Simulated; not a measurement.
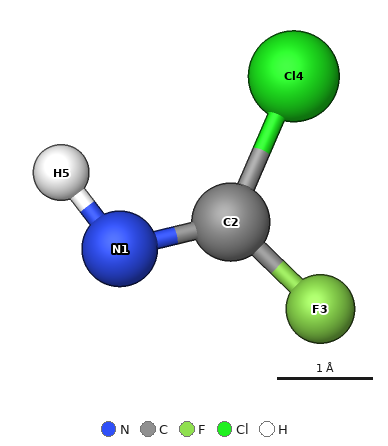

Fig. 1: The structure (ball-and-stick view, seen at a tilt; atoms are numbered from 1 in the order of the input). Bond lengths as drawn: C–Cl 1.73 Å, C–F 1.31 Å, C–N 1.24 Å and H–N 1.01 Å.

# CHClFN: single-point calculation

The run: single-point calculation of CHClFN, SMILES N=C(F)Cl. Method and program: CAM-B3LYP/def2-SVPD, RKS.

The geometry comes from this level: PBE0-D4/def2-TZVP.

### Log
```
Functional definition: CAM-B3LYP
  name "CAM-B3LYP"
  parameter alpha = 0.19
  parameter beta = 0.46
  parameter omega = 0.33/bohr
  parameter ac = 0.81
  exchange = (1 - alpha - beta)*b88_x + beta*b88_x_sr(omega) + alpha*exact_x + beta*exact_x_lr(omega)
  correlation = (1 - ac)*vwn5_c + ac*lyp_c
1950 factors; integrals over basis functions are off by at most 3.7e-9 eV
449 factors; integrals over basis functions are off by at most 1.8e-9 eV
mean field evaluation 1: about -17768.6502 eV, gradient 4.9e1 eV
mean field evaluation 2: about -17763.2832 eV, gradient 7.1e1 eV
mean field evaluation 4: about -17773.2170 eV, gradient 3.1e0 eV
mean field evaluation 8: about -17773.3645 eV, gradient 2.2e-1 eV
mean field evaluation 16: about -17773.3646 eV, gradient 4.4e-5 eV
mean field -17773.36461226 eV, -653.1591022813 hartree, gradient 6.5e-8 eV, S^2 0.000000; 0 other end points of the search recorded, 0 dependent functions left out
reference -17773.36462859 eV, -653.1591028814 hartree; 20, 20 occupied and 78, 78 virtual orbitals, 1950 factors
Total energy: -17773.36462859 eV, -653.1591028814 hartree
```

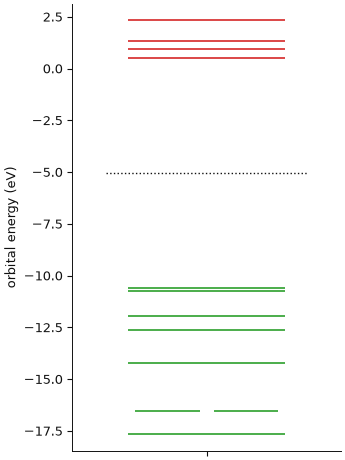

Fig. 2: Orbital energies near the frontier; the dotted line parts filled from empty levels, and levels within 0.02 eV of each other stand side by side. Highest filled −10.59 eV, lowest empty 0.52 eV, 11.11 eV apart.

This output came from the following input.

### Input
```yaml
basis:
  gaussian: {orbitals: def2-SVPD}
crystal:
  periodic: [false, false, false]
  atoms:
    - {symbol: "N", position_ang: [0.321100, 0.940500, 0.274400]}
    - {symbol: C, position_ang: [0.137900, -0.274600, 0.128500]}
    - {symbol: F, position_ang: [0.810300, -1.157400, 0.832100]}
    - {symbol: Cl, position_ang: [-0.953500, -1.081700, -0.943200]}
    - {symbol: H, position_ang: [-0.266000, 1.499600, -0.333300]}
hamiltonian: {xc: {name: CAM-B3LYP}}
accuracy: high
output: {orbitals: {seedname: orbitals}}
```

Launch command:
```bash
dft run in.yaml --threads 1 --pin off --max-ram 2610MiB --events-out events.jsonl --progress --plain --runs-dir runs
```

### Summary

| quantity | value |
| --- | --- |
| outcome | converged |
| total energy | −653.159103 hartree |
| basis functions | 98 |
| SCF solution under orbital rotations | stable |
| HOMO | −10.59 eV |
| LUMO | 0.52 eV |
| hardware | 1 thread of Arm Neoverse V1, 24 GiB of memory available, shared host |
| wall time | 8.7 s |
| peak memory | 0.34 GiB |
